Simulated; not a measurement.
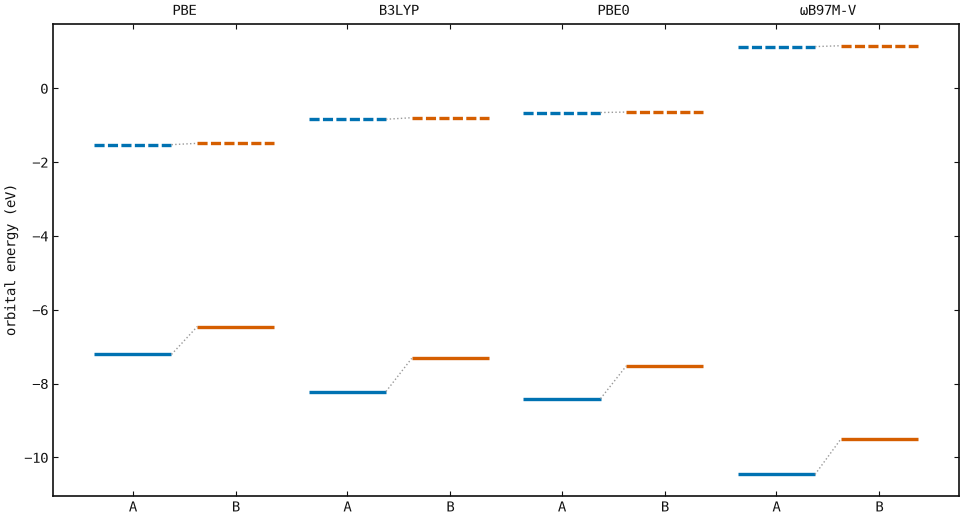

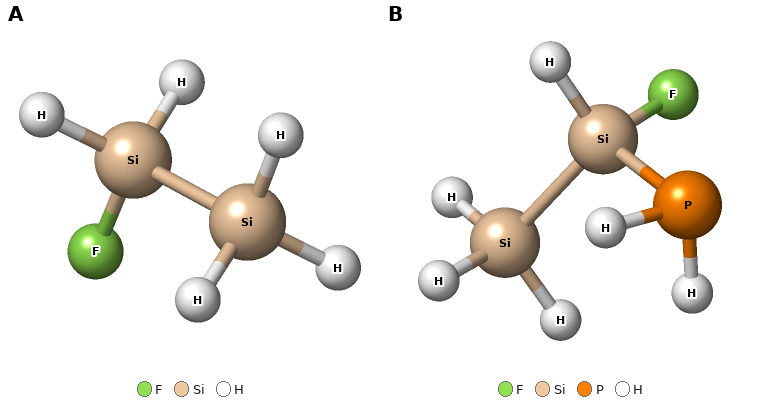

One change: A, Si₂H₅F (SMILES F[SiH2][SiH3]), becomes B, Si₂PH₆F (SMILES F[Si@@H]([SiH3])P). H on Si is replaced by PH₂. HOMO (solid) and LUMO (dashed) computed in def2-TZVPP at PBE0-D4/def2-TZVP geometries, both minima by their frequencies, gas phase. Empty levels above zero depend strongly on the basis.

What does the change do to HOMO and LUMO?

PBE: the HOMO rises by 0.75 eV, the LUMO rises by 0.04 eV, and the separation goes from 5.68 to 4.97 eV. B3LYP: the HOMO rises by 0.90 eV, the LUMO rises by 0.04 eV, and the separation goes from 7.38 to 6.52 eV. PBE0: the HOMO rises by 0.89 eV, the LUMO hardly moves, and the separation goes from 7.75 to 6.88 eV. ωB97M-V: the HOMO rises by 0.96 eV, the LUMO rises by 0.02 eV, and the separation goes from 11.59 to 10.66 eV.

Do the functionals agree on the effect?

They agree on the direction for both levels; the HOMO shift lies between 0.75 and 0.96 eV and the LUMO shift between 0.01 and 0.04 eV, while the separations themselves differ by up to 5.9 eV between functionals.
